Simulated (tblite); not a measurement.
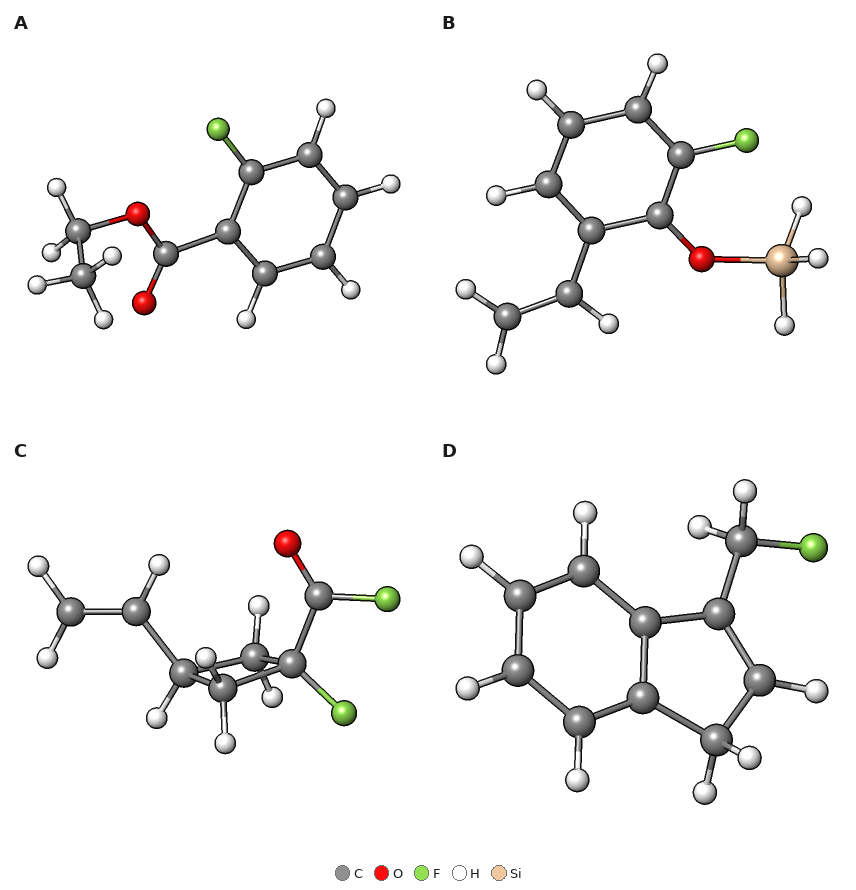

(Drawn from a calculation with tblite.)

```xyz
21
charge 0, multiplicity 1
C     3.5136   -0.1088   -0.4117
C     2.7662    0.1168    0.8949
O     1.3912    0.4207    0.6689
C     0.5749   -0.6022    0.4306
O     0.9256   -1.7575    0.3967
C    -0.8367   -0.1820    0.2074
C    -1.7356   -1.1557   -0.2281
C    -3.0611   -0.8503   -0.4635
C    -3.5178    0.4434   -0.2626
C    -2.6486    1.4255    0.1771
C    -1.3203    1.1092    0.4074
F    -0.5159    2.0919    0.8420
H     4.5694   -0.2561   -0.2033
H     3.3960    0.7516   -1.0661
H     3.1276   -0.9920   -0.9144
H     2.8334   -0.7763    1.5255
H     3.1590    0.9845    1.4285
H    -1.3558   -2.1555   -0.3749
H    -3.7396   -1.6176   -0.8027
H    -4.5529    0.6896   -0.4446
H    -2.9813    2.4376    0.3469
```

Which panel shows the molecule in this file?

A. The file holds C9H9FO2, `CCOC(=O)c1ccccc1F`.

Time and hardware: 4 timed runs behind this (inputs of 18 to 21 atoms) took 0.75 to 1.3 s of wall time each, on 1 to 2 threads of various AMD EPYC, Arm Neoverse and Intel Xeon processors. The hosts were shared, so the times are rough.
